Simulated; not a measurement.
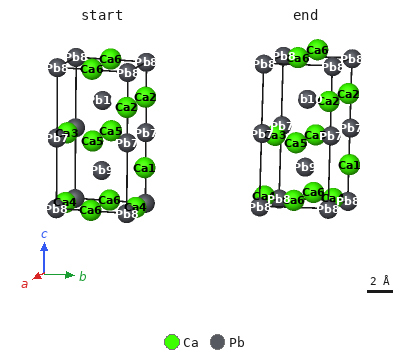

The structure of crystalline Ca3Pb2 (a generated structure, set up in P1) (coarse preliminary run) before (left) and after (right) a relaxation, at one scale.

The picture is a spheres-only view of the cell of the calculation, seen slightly off an axis.

Computed with an electronic-structure code, DFT PBE, scalar-relativistic, plane waves, PAW. Settings: plane-wave cutoff 420 eV; k-point mesh 4 × 4 × 2; occupations gaussian; smearing width 0.2 eV; no spin polarisation; cell and atoms relaxed; force threshold 0.025 eV/Å; at most 60 steps.

Question: Describe what moved and what it gained.

Answer: The run was cut off at its time limit before the relaxation converged, so the last structure is only a point on the way. The energy falls by 28.1 meV per atom in 4 geometry steps. The largest force component goes from 0.39 to 0.23 eV/Å. The pressure goes from −0.33 to 0.38 GPa. Ca4 moves most relative to the cell: 0.58 Å along [0 −2 1]. By element the largest moves are Ca 0.58 Å, Pb 0.20 Å. The volume changes by −4.5 %, with a 6.036 → 5.847 Å (−3.1 %), b 6.040 → 5.859 Å (−3.0 %), c 11.767 → 11.964 Å (+1.7 %), α 91.7° → 88.3°, β 91.7° → 88.5°, γ 89.7° → 92.3°. Among the contacts that change: Ca4–Pb9 4.183 → 3.478 Å, Ca1–Pb7 2.921 → 3.057 Å, Ca1–Pb8 2.987 → 3.082 Å, Ca3–Pb7 3.069 → 2.982 Å. New bonds form: Ca4–Pb9 (4.18 → 3.48 Å). Among the angles between lasting bonds that change: Pb7–Ca5–Pb7 178.4° → 154.4°, Ca5–Pb7–Ca5 178.4° → 154.4°, Ca4–Pb8–Ca4 176.5° → 152.6°. The space group stays P1 (No. 1).

The PBE cell relaxation behind this (10 atoms in its input) was stopped at its time limit after 5 min of wall time on one thread of Arm Neoverse V2, with a peak memory of 0.77 GiB. Command: `dft run input.yaml --threads 1 --pin off --max-ram 2048MiB --backend cpu --events-out ev --progress --plain --runs-dir out`. The host was shared, and the program was a development build.
